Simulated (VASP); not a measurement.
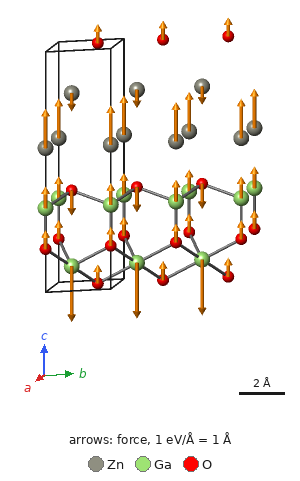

Starting geometry of solid Zn₂Ga₂O₃ (a generated structure, set up in P3m1) with the computed forces as orange arrows. Style: ball-and-stick. Shown: the cell of the calculation, repeated 1 × 3 × 1 with one cell outlined, slightly off an axis.

The run lets cell and atoms move.

These are results of VASP 6.6.1, Kohn-Sham DFT of a periodic cell, PBE, VASP PAW PBE potentials, recommended, not measurements.

Input
```
PREC = Normal ; ENCUT = 520
EDIFF = 1E-4 ; ISMEAR = 0
SIGMA = 0.15 ; LREAL = False
LASPH = True ; NELM = 60
ALGO = Fast ; ISIF = 3
LWAVE = False ; LCHARG = False
GGA = PE ; IBRION = 2
NSW = 24 ; EDIFFG = -0.08
```

Command:
```bash
cat potpaw_PBE.64/Zn/POTCAR potpaw_PBE.64/Ga_d/POTCAR potpaw_PBE.64/O/POTCAR > POTCAR
mpirun -np 1 vasp_std > vasp.out
```

Is this structure relaxed? If not, where do the atoms go?

It isn't relaxed: the largest force vector, on a Ga atom, is 2.52 eV/Å. The final displacements follow the starting forces only in part (cosine between the two patterns 0.56). The energy falls by 151 meV per atom in 20 geometry steps. Largest force component: 2.5 eV/Å at the start, 0.056 eV/Å at the end. Pressure: 8.17 GPa at the start and 0.34 GPa at the end. The atom that moves furthest relative to the cell is a Zn atom (0.38 Å along +c). By element the largest moves are Zn 0.38 Å, O 0.28 Å, Ga 0.24 Å. The drawn cell changes as follows: a = b 3.080 → 3.044 Å (−1.2 %), c 10.850 → 12.590 Å (+16.0 %); the volume changes by +13.3 %. Some distances before and after: Ga–O 2.029 → 2.158 Å, Ga–O 2.029 → 1.933 Å, Ga–O 1.844 → 1.826 Å, Ga–O 1.876 → 1.881 Å. Bond angles that change, for instance: O–Ga–O 180.0° → 169.2°, O–Ga–O 98.8° → 89.7°, Ga–O–Ga 98.8° → 89.7°. The space group stays P3m1 (No. 156). The volume changes by over a tenth within one run on a fixed set of plane waves, so the end point should be relaxed again from the new cell. It ran on 1 thread of Intel(R) Xeon(R) 6975P-C (Granite Rapids), with other jobs on the host.

Limits of the set-up: without a dispersion correction the spacing of layers or molecules that only dispersion holds together is unreliable.

The PBE cell relaxation behind this (7 atoms in its input) took 2.8 min (wall time) on one MPI rank of Intel Xeon 6975P-C (Granite Rapids). The machine was shared, so the time is rough.
